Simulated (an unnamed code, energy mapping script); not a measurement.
**CrTe2 in the CdI2 structure: J from the energies of magnetic orders**

Aim: the exchange couplings of CrTe2 in the CdI2 structure from the energies of a few collinear orders, and the ordering temperature that they give.

Method: r²SCAN; plane waves, collinear spin, no spin–orbit coupling, in the unnamed code.

In doubt: warnings of the run leave room for a lower electronic state (step 3), so energies may not be the lowest and differences between runs may mislead.

**1. Starting point**

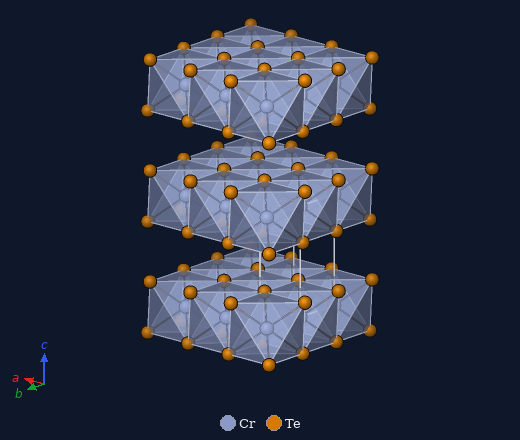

Start, viewed from a free direction; chromium light blue, tellurium orange. 2×2×2 cells are drawn. Some periodic images of atoms are drawn too.

This cell was built for the study (CdI2 prototype, lattice guessed from radii), not taken from an experiment; the compound need not form in this structure.

The cell was relaxed beforehand in the unnamed code under PBE with U = 2.8 eV on Cr d, ortho-atomic projectors, D3(BJ) dispersion, from parallel moments.

The meta-GGA has less self-interaction than a GGA and tends to give larger moments than a GGA does.

**2. Parallel start in cell A (6 atoms)**

The parallel order is the zero of energy for this cell and mesh.

Contents of input.yaml:

```yaml
crystal:
  lattice:
    - [-3.864146512, -2.8373e-05, 0.0]
    - [0.0, 0.0, -5.874184646]
    - [4.9144e-05, -6.692898087, 0.0]
  atoms:
    - { symbol: Cr, position: [0.5, 0.0, 0.5], spin: 3.0 }
    - { symbol: Cr, position: [0.0, 0.0, 0.0], spin: 3.0 }
    - { symbol: Te, position: [0.500000001, 0.736911985, 0.166666666] }
    - { symbol: Te, position: [0.0, 0.736911985, 0.666666666] }
    - { symbol: Te, position: [0.0, 0.263088015, 0.333333334] }
    - { symbol: Te, position: [0.499999999, 0.263088015, 0.833333334] }
magnetization:
  spin_polarized: true
kpoints:
  mp_grid: { grid: [6, 4, 4] }
hamiltonian:
  xc: r2scan
scf:
  occupations: { method: fermi_dirac, width: 0.05 }
output:
  eigenvalues: true
```

Launch:

```
$ dft run input.yaml --threads 4 --pin off --max-ram 8192MiB --backend cpu --events-out ev --progress --plain --runs-dir out
```

Numbers of over 12 decimals in the logs are rounded to 6 here.

The log of the run:

```text
Engine: dft, aarch64-unknown-linux-gnu
Pseudopotentials: kind: paw
Pseudopotential: Cr, paw, valence charge 14, recommended cutoff 500 eV (meta_gga), Cr.paw
Pseudopotential: Te, paw, valence charge 16, recommended cutoff 500 eV (meta_gga), Te.paw
Functional definition: r2SCAN
  parameter k0 = 0.174
  parameter k1 = 0.065
  parameter a1 = 4.9479
  exchange = r2scan_x(k0 = k0, k1 = k1, a1 = a1)
  correlation = r2scan_c
Crystal: 6 atoms, lattice volume = 151.920 Å³
Basis set: ecut = 500 eV, 3855 PW (Γ), exchange–correlation on 120×180×200 points (64 copies of the dense FFT grid, shifted against one another)
Bands: 59, of which v1, the nominal top of the filled ones, is band 46 counted from 1 (45 counted from 0)
Symmetry: 8 space group operations
Space group: P-3m1 (ITA 164), of the structure as read, at distance tolerance 5.3e-5 Å
Magnetic group: BNS 164.85 (UNI 1315), of the structure as read, at distance tolerance 5.3e-5 Å
k-points: 40 of 96
Non-local potential: Cr, projectors of the file, l = 0: 3, l = 1: 2, l = 2: 3, l = 3: 1
Non-local potential: Te, projectors of the file, l = 0: 2, l = 1: 2, l = 2: 2, l = 3: 2
PAW form: soft (Blöchl's): semilocal exchange-correlation on the pseudo side does not see the compensation charge
PAW frozen core: Cr, regenerated for the run's functional (the file was generated under x = pbe(κ = 0.804, μ = 0.219515), c = pbe(β = 0.066725))
PAW frozen core: Te, regenerated for the run's functional (the file was generated under x = pbe(κ = 0.804, μ = 0.219515), c = pbe(β = 0.066725))
PAW one-centre angular grid: Cr, 590 points (default); XC on 160 Gauss nodes
PAW one-centre angular grid: Te, 590 points (default); XC on 160 Gauss nodes
Initial density: superposition of atomic densities (chi_scale 0.1, normalization cell)
Starting moments: Σ|m| = 6 μB on 2 of 6 sites
Initial wavefunctions: pseudopotential atomic-orbital guess
Functional: x = r2scan, c = r2scan; τ floored in thin density (d = 2e-4 eV/Å³)
SCF iter   1: F=—  HF=-34746.997715 eV  |F-HF|=—  |Δ(HF+E_count)|=         —  Δρ=3.71e-2 (↑3.63e-2 ↓3.71e-2)  dr2=8.18e0  dr2_τ=3.96e-2  dr2_m=1.75e-1  M=4.823 μB ∫|m|=6.504 μB  β_m=1.00  ethr=3.10e-3  ⟨swp⟩=6.8  Hψ=17776  notcnv=0  defer=8
Mixer restart at iter 1: flushing history
preconditioner: auto → Kerker (q_TF=auto, 2.509 Å⁻¹)  [metal: Δε(μ)=0.019 eV  Ē_g=8.408 eV  σ=0.050 eV  W_gap=0.10  n_scr=42 (ndim 8)  ℏωp=18.1 eV  f_vac=0.002  D(μ)=4.03/eV (n_scr^D=34)]
spin=Collinear: Kerker preconditioning applied to the charge; magnetization (m = ρ↑ − ρ↓) channel mixes plain (no charge-response kernel on spin).
SCF iter   2: F=—  HF=-34746.823256 eV  |F-HF|=—  |Δ(HF+E_count)|=   1.74e-1  Δρ=2.30e-2 (↑1.14e-2 ↓2.30e-2)  dr2=1.81e0  dr2_τ=9.39e-3  dr2_m=1.10e-1  M=4.871 μB ∫|m|=6.987 μB  β_m=1.00  ethr=3.10e-3  ⟨swp⟩=3.0  Hψ=10326  notcnv=0  defer=370  κ⁻¹=1.0e0(r=1)
SCF iter   3: F=—  HF=-34746.623386 eV  |F-HF|=—  |Δ(HF+E_count)|=   2.00e-1  Δρ=7.67e-3 (↑7.67e-3 ↓7.23e-3)  dr2=2.69e-1  dr2_τ=4.79e-3  dr2_m=3.28e-3  M=4.985 μB ∫|m|=7.280 μB  β_m=1.00  ethr=1.96e-3  ⟨swp⟩=2.5  Hψ=6533  notcnv=0  defer=395  κ⁻¹=4.5e-2(r=2)
SCF iter   4: F=—  HF=-34746.751189 eV  |F-HF|=—  |Δ(HF+E_count)|=         —  Δρ=7.87e-3 (↑7.87e-3 ↓5.58e-3)  dr2=1.76e-1  dr2_τ=2.77e-3  dr2_m=2.59e-2  M=5.115 μB ∫|m|=7.626 μB  β_m=1.00  ethr=2.93e-4  ⟨swp⟩=2.1  Hψ=5910  notcnv=0  defer=388
Mixer restart at iter 4: flushing history
SCF iter   5: F=—  HF=-34746.758628 eV  |F-HF|=—  |Δ(HF+E_count)|=   7.44e-3  Δρ=4.23e-3 (↑4.23e-3 ↓3.81e-3)  dr2=1.21e-1  dr2_τ=1.14e-3  dr2_m=1.04e-3  M=5.121 μB ∫|m|=7.729 μB  β_m=1.00  ethr=1.91e-4  ⟨swp⟩=2.2  Hψ=5382  notcnv=0  defer=388  κ⁻¹=1.0e0(r=1)
SCF iter   6: F=—  HF=-34746.784879 eV  |F-HF|=—  |Δ(HF+E_count)|=   2.63e-2  Δρ=2.06e-3 (↑2.01e-3 ↓2.06e-3)  dr2=5.47e-2  dr2_τ=2.07e-4  dr2_m=3.50e-4  M=5.136 μB ∫|m|=7.794 μB  β_m=1.00  ethr=1.31e-4  ⟨swp⟩=2.5  Hψ=6489  notcnv=0  defer=388  κ⁻¹=1.3e-1(r=2)
SCF iter   7: F=—  HF=-34746.786684 eV  |F-HF|=—  |Δ(HF+E_count)|=   1.80e-3  Δρ=1.19e-3 (↑1.15e-3 ↓1.19e-3)  dr2=9.72e-3  dr2_τ=1.55e-4  dr2_m=2.65e-4  M=5.187 μB ∫|m|=7.752 μB  β_m=1.00  ethr=5.95e-5  ⟨swp⟩=2.4  Hψ=9226  notcnv=0  defer=387  κ⁻¹=6.6e-3(r=3)
SCF iter   8: F=—  HF=-34746.786681 eV  |F-HF|=—  |Δ(HF+E_count)|=   2.73e-6  Δρ=7.11e-4 (↑7.11e-4 ↓6.45e-4)  dr2=2.89e-3  dr2_τ=3.20e-5  dr2_m=6.35e-5  M=5.206 μB ∫|m|=7.665 μB  β_m=1.00  ethr=1.06e-5  ⟨swp⟩=2.0  Hψ=9058  notcnv=0  defer=385  κ⁻¹=1.6e-3(r=4)
[...]
SCF iter  11: F=—  HF=-34746.790007 eV  |F-HF|=—  |Δ(HF+E_count)|=   3.15e-4  Δρ=1.52e-4 (↑1.52e-4 ↓9.36e-5)  dr2=1.19e-4  dr2_τ=4.77e-7  dr2_m=4.43e-6  M=5.163 μB ∫|m|=7.729 μB  β_m=1.00  ethr=7.08e-7  ⟨swp⟩=2.3  Hψ=6947  notcnv=0  defer=385  κ⁻¹=3.5e-5(r=7)
SCF iter  12: F=—  HF=-34746.789996 eV  |F-HF|=—  |Δ(HF+E_count)|=   1.16e-5  Δρ=8.84e-5 (↑7.88e-5 ↓8.84e-5)  dr2=3.16e-5  dr2_τ=4.91e-7  dr2_m=2.28e-6  M=5.167 μB ∫|m|=7.724 μB  β_m=1.00  ethr=1.29e-7  ⟨swp⟩=2.0  Hψ=5918  notcnv=0  defer=385  κ⁻¹=1.9e-5(r=8)
SCF iter  13: F=—  HF=-34746.790007 eV  |F-HF|=—  |Δ(HF+E_count)|=   1.07e-5  Δρ=5.59e-5 (↑5.59e-5 ↓2.74e-5)  dr2=1.12e-5  dr2_τ=1.25e-7  dr2_m=4.32e-7  M=5.169 μB ∫|m|=7.717 μB  β_m=1.00  ethr=3.44e-8  ⟨swp⟩=2.0  Hψ=8410  notcnv=0  defer=385  κ⁻¹=5.1e-6(r=8)
SCF iter  14: F=—  HF=-34746.790012 eV  |F-HF|=—  |Δ(HF+E_count)|=   5.64e-6  Δρ=3.42e-5 (↑3.42e-5 ↓1.52e-5)  dr2=3.92e-6  dr2_τ=3.09e-8  dr2_m=2.20e-7  M=5.167 μB ∫|m|=7.720 μB  β_m=1.00  ethr=1.22e-8  ⟨swp⟩=2.0  Hψ=8398  notcnv=0  defer=385  κ⁻¹=5.8e-6(r=8)
SCF iter  15: F=—  HF=-34746.790023 eV  |F-HF|=—  |Δ(HF+E_count)|=   1.12e-5  Δρ=1.15e-5 (↑1.15e-5 ↓1.11e-5)  dr2=6.08e-7  dr2_τ=8.49e-9  dr2_m=5.01e-8  M=5.166 μB ∫|m|=7.724 μB  β_m=1.00  ethr=4.26e-9  ⟨swp⟩=2.0  Hψ=8418  notcnv=0  defer=385  κ⁻¹=1.0e-5(r=8)
SCF iter  16: F=—  HF=-34746.790018 eV  |F-HF|=—  |Δ(HF+E_count)|=   5.12e-6  Δρ=1.16e-5 (↑1.16e-5 ↓7.05e-6)  dr2=4.74e-7  dr2_τ=7.66e-9  dr2_m=2.67e-8  M=5.166 μB ∫|m|=7.722 μB  β_m=1.00  ethr=6.61e-10  ⟨swp⟩=2.0  Hψ=8408  notcnv=0  defer=385  κ⁻¹=6.5e-6(r=8)
SCF iter  17: F=—  HF=-34746.790019 eV  |F-HF|=—  |Δ(HF+E_count)|=   2.75e-7  Δρ=5.98e-6 (↑5.98e-6 ↓5.24e-6)  dr2=1.45e-7  dr2_τ=1.22e-9  dr2_m=8.13e-9  M=5.168 μB ∫|m|=7.719 μB  β_m=1.00  ethr=5.16e-10  ⟨swp⟩=2.0  Hψ=8412  notcnv=0  defer=385  κ⁻¹=1.4e-5(r=8)
SCF iter  18: F=—  HF=-34746.790018 eV  |F-HF|=—  |Δ(HF+E_count)|=   6.46e-7  Δρ=2.90e-6 (↑2.01e-6 ↓2.90e-6)  dr2=8.67e-9  dr2_τ=5.50e-10  dr2_m=2.90e-9  M=5.168 μB ∫|m|=7.719 μB  β_m=1.00  ethr=1.58e-10  ⟨swp⟩=2.0  Hψ=8408  notcnv=0  defer=385  κ⁻¹=2.0e-5(r=8)
SCF iter  19: F=—  HF=-34746.790017 eV  |F-HF|=—  |Δ(HF+E_count)|=   7.21e-7  Δρ=1.69e-6 (↑1.69e-6 ↓1.22e-6)  dr2=9.49e-9  dr2_τ=7.84e-11  dr2_m=3.21e-10  M=5.167 μB ∫|m|=7.720 μB  β_m=1.00  ethr=9.42e-12  ⟨swp⟩=3.0  Hψ=8853  notcnv=0  defer=385  κ⁻¹=1.0e-5(r=8)
SCF iter  20: F=-34746.790017 eV  HF=-34746.790017 eV  |F-HF|=1.47e-8  |Δ(HF+E_count)|=   1.16e-8  Δρ=2.84e-6 (↑2.84e-6 ↓4.82e-7)  dr2=2.30e-8  dr2_τ=1.68e-10  dr2_m=2.33e-9  M=5.167 μB ∫|m|=7.720 μB  ethr=9.42e-12  ⟨swp⟩=9.0  Hψ=19174  notcnv=0
SCF 1 converged in 20 iterations: F = -34746.790017 eV  dr2 = 2.30e-8
  greatest PAW one-centre occupation: 1.000 electrons in one spin orbital (limit 2), on the Cr atom at site 1 (counted from 0), in its partial waves of l = 0
this state was not tested for a lower state beside it, because the mixer in use, unlike msr1, does not test its closes by its own steps (another_mixer; see scf.mixing.algorithm and scf.lower_state_search)
SCF converged after 20 iterations
Magnetization: 5.1672 μB (48.5836 up, 43.4164 down)
Absolute magnetization: 7.7315 μB (∫|ρ↑−ρ↓|, with the PAW one-centre terms)
Spin contamination: 0.7513 ħ² per cell (⟨S²⟩ above its minimum at these occupations)
Per-site moments (μB) at R_I (Å): [(2.983586, 1.119507), (2.983586, 1.119507), (-0.196416, 1.119507), (-0.196416, 1.119507), (-0.196416, 1.119507), (-0.196416, 1.119507)]
Free energy (F): -34746.790017 eV
Harris-Foulkes:  -34746.790017 eV  (|F-HF|=1.47e-8)
Internal energy: -34746.765399 eV  (E = F + TS)
E sigma→0 (E₀):  -34746.777708 eV
Entropy (-TS):   -0.024618 eV (-4.103 meV/atom)
Fermi energy:    10.360918 eV
--- Per-component energies (eV) ---
  E_band       = -1507.858001
  E_kinetic    = 1407.115511
  E_local      = -8299.372893  (includes V_loc(G=0)·N_el)
  E_nonlocal   = -1072.848397
  E_hartree    = 4660.740463
  E_xc         = -733.847632
  E_vxc        = -842.986272  (∫ρ·V_xc dr)
  E_paw        = -21160.137002  (= ΣΔE_a)
  E_vpaw       = -2073.161084  (= ΣTr[D̂ρ^β])
  E_aug_tail   = 0.000287  (compensation charges beyond the density's cutoff)
  E_vtau       = 51.904541  (kinetic-family band-sum trace: ∫τ·v_τ [+ j·A + Jᵃ·Aᵃ] dr)
  E_ewald      = -9549.010503
  E_core_change = 0.594767  (= ΣΔE_core)
  E_smearing   = -0.024618  (= −TS)
  E_closure    = -0.000000  (closes the sum)
  Σ components = -34746.790017   (vs F -34746.790017, Δ=0.00e0)
--- Band table (eV; the first three rows and the last of 80) ---
  k-point 0 ↑: bands = [... 42 lower, 8.9219, 9.0655, 9.1560, 9.1788, 9.4483, 11.5515, 11.5526, 11.8544, ... 9 higher]
  k-point 1 ↑: bands = [... 42 lower, 8.8120, 8.9991, 9.2333, 9.6065, 9.7713, 10.4713, 11.0957, 11.6297, ... 9 higher]
  k-point 2 ↑: bands = [... 42 lower, 8.8145, 8.8145, 9.5239, 9.5239, 10.3136, 10.3136, 10.5202, 10.5202, ... 9 higher]
  k-point 39 ↓: bands = [... 42 lower, 9.9829, 9.9829, 12.1334, 12.1334, 13.1456, 13.1456, 13.5050, 13.5050, ... 9 higher]
```

Run time: 53 s. Hardware: 4 threads of Arm Neoverse V1, shared host; peak memory 1.3 GiB.

In the SCF lines HF is the Harris–Foulkes energy and dr2 the Hartree energy of the density residual, in eV; the loop may stop once dr2 is under the threshold and the program's other checks hold. Hψ counts applications of the Hamiltonian.

Spin moment in the sphere by atom:

```tsv
atom	spin moment in the sphere (μB)
Cr1	2.98
Cr2	2.98
Te3	-0.20
Te4	-0.20
Te5	-0.20
Te6	-0.20
```

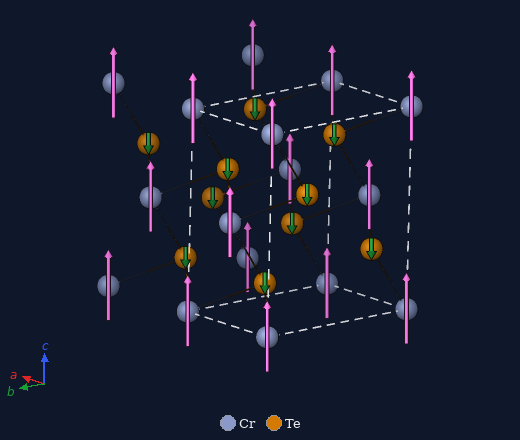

Spin moment in the sphere as arrows, the longest 2.98 μB. Up and down stand for the sign. Arrows give size and sign along the axis of quantisation, drawn up and down the page. Each arrow also spans its atom, so small moments look longer than they are. The two directions have two colours. 2×1×1 cells are drawn. Some periodic images of atoms are drawn too.

The run ends ferromagnetic.

**3. Order 2: compensated +−, cell A of 6 atoms**

This order reverses 4 of the 6 neighbours at 3.86 Å and 0 of the 2 neighbours at 5.87 Å, counted for an average magnetic atom.

input.yaml, as its differences from that of step 2:

```diff
@@ -7,3 +7,3 @@
     - { symbol: Cr, position: [0.5, 0.0, 0.5], spin: 3.0 }
-    - { symbol: Cr, position: [0.0, 0.0, 0.0], spin: 3.0 }
+    - { symbol: Cr, position: [0.0, 0.0, 0.0], spin: -3.0 }
     - { symbol: Te, position: [0.500000001, 0.736911985, 0.166666666] }
```

The log of the run:

```text
[...]
Crystal: 6 atoms, lattice volume = 151.920 Å³
Basis set: ecut = 500 eV, 3855 PW (Γ), exchange–correlation on 120×180×200 points (64 copies of the dense FFT grid, shifted against one another)
Bands: 59, of which v1, the nominal top of the filled ones, is band 46 counted from 1 (45 counted from 0)
Symmetry: 4 space group operations
[...]
k-points: 40 of 96
[...]
Starting moments: Σ|m| = 6 μB on 2 of 6 sites
Starting magnetic order: antiferromagnet; a translation exchanges its spin sublattices: spin-degenerate at every k-point
[...]
SCF iter   1: F=—  HF=-34746.863964 eV  |F-HF|=—  |Δ(HF+E_count)|=         —  Δρ=3.66e-2 (↑3.66e-2 ↓3.66e-2)  dr2=8.26e0  dr2_τ=4.00e-2  dr2_m=1.52e-1  M=0.000 μB ∫|m|=6.147 μB  β_m=0.30  ethr=3.10e-3  ⟨swp⟩=6.1  Hψ=8818  notcnv=0  defer=23
[...]
SCF iter  17: F=-34746.633010 eV  HF=-34746.633011 eV  |F-HF|=2.62e-8  |Δ(HF+E_count)|=   2.39e-8  Δρ=1.84e-6 (↑1.84e-6 ↓1.84e-6)  dr2=2.84e-8  dr2_τ=1.92e-10  dr2_m=3.33e-10  M=0.000 μB ∫|m|=7.042 μB  ethr=8.27e-11  ⟨swp⟩=9.2  Hψ=10059  notcnv=0
SCF 1 converged in 17 iterations: F = -34746.633010 eV  dr2 = 2.84e-8
[...]
WARN: an SCF from ferromagnetic starting moments (-3.00, -3.00, 0.00, 0.00, 0.00, 0.00 Bohr magnetons, atom by atom) was not made, by what the run has read of turns of its moments that order reads lower: the deck asks for what bars it, or types moments that do (magnetization.spin_polarized, in the input reference, names some of the keys), or the run goes by scf.lower_state_search: light, the default, which as a rule tries one only behind a close that has lost an order of both signs, or on which an open d or half-filled 4f shell of a PAW file has lost a moment that was set nearer to Hund's than to what is left; [rest of the remark cut]
[...]
SCF converged after 17 iterations
Magnetization: 0.0000 μB (46.0000 up, 46.0000 down)
Absolute magnetization: 7.0589 μB (∫|ρ↑−ρ↓|, with the PAW one-centre terms)
[...]
Per-site moments (μB) at R_I (Å): [(2.941387, 1.119507), (-2.941387, 1.119507), (0.043131, 1.119507), (-0.043131, 1.119507), (-0.043131, 1.119507), (0.043131, 1.119507)]
Free energy (F): -34746.633010 eV
[...]
Internal energy: -34746.604067 eV  (E = F + TS)
E sigma→0 (E₀):  -34746.618539 eV
Entropy (-TS):   -0.028944 eV (-4.824 meV/atom)
Fermi energy:    10.418818 eV
[...]
--- Band table (eV; the first three rows and the last of 80) ---
  k-point 0 ↑: bands = [... 42 lower, 9.2462, 9.6095, 11.4070, 11.4078, 12.0628, 12.2394, 12.2993, 12.3685, ... 9 higher]
  k-point 1 ↑: bands = [... 42 lower, 9.4296, 9.6985, 10.3008, 10.8498, 11.6071, 12.3514, 12.5611, 12.7036, ... 9 higher]
  k-point 2 ↑: bands = [... 42 lower, 9.4751, 10.0340, 10.2209, 10.3930, 10.6300, 12.3699, 12.8352, 13.1897, ... 9 higher]
  k-point 39 ↓: bands = [... 42 lower, 9.4159, 9.5060, 9.5525, 10.0177, 10.0978, 12.0597, 12.0682, 12.9045, ... 9 higher]
```

Run time: 31 s. Hardware: 4 threads; peak memory 1.2 GiB.

Spin moment in the sphere by atom:

```tsv
atom	spin moment in the sphere (μB)
Cr1	2.94
Cr2	-2.94
Te3	0.04
Te4	-0.04
Te5	-0.04
Te6	0.04
```

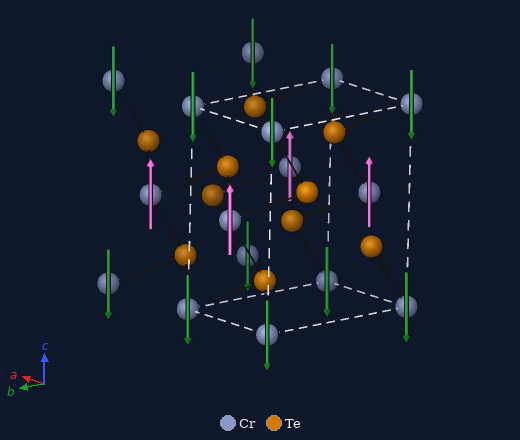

Spin moment in the sphere as arrows, the longest 2.94 μB. Up and down stand for the sign. Arrows give size and sign along the axis of quantisation, drawn up and down the page. The two directions have two colours. 2×1×1 cells are drawn. Some periodic images of atoms are drawn too.

The run ends antiferromagnetic, 79.58 meV a magnetic atom above the parallel order of its cell (energies taken at zero occupation width, not the printed F).

(Continued in part 2 of 2.)

[Logs and program files are shortened in this print: banners, set-up blocks, solver, clock and traceback lines can be left out without a mark of their own.]

[Logs are printed without paths, hosts, clocks, repeated set-up lines and the standing remarks that a program may print on its own settings, such as how far it seeks lower states.]

[Hosts, paths, dates, database ids (printed as entryN), source tags and the programs' standing remarks are cut or masked in the printed files.]

[Where a cell is said to come from a database of computed structures, the database is the Materials Project.]
